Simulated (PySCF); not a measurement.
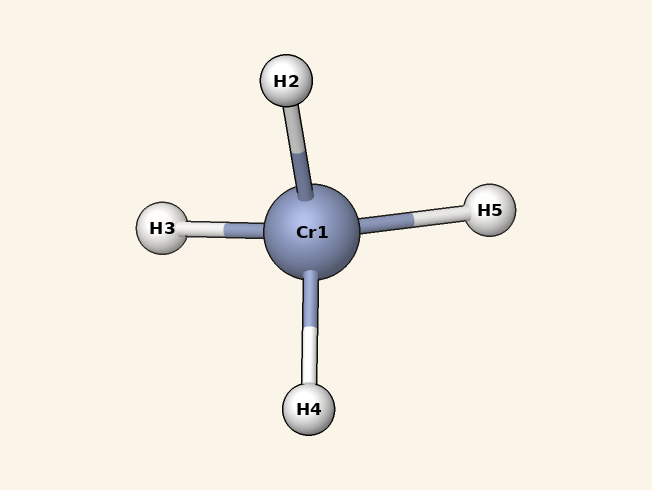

State: neutral, triplet. The computed structure is the end point of a PBE0-D3(BJ)/def2-SVP optimisation. No frequency run is at hand to confirm it as a minimum. Other spin states may lie lower. Method: UKS PBE0, def2-TZVP-core on Cr, pcH-1 on H, non-relativistic (PySCF 2.14.0).

Give the isotropic hyperfine couplings (Fermi-contact term alone) of Cr1, H2, H3, H4, H5.

```tsv
atom	isotope	a_iso (MHz)
Cr1	53Cr	15.9
H2	1H	−154.9
H3	1H	−154.7
H4	1H	−154.9
H5	1H	−154.8
```

The run warned: <S^2> over 10 % above the exact value. The run may have ended in an electronic state that isn't the lowest. The determinant isn't a pure spin state (⟨S²⟩ up to 2.24).

Cost: the PySCF run behind this (5 atoms in its input) took 20 s of wall time on one thread (processor not recorded).
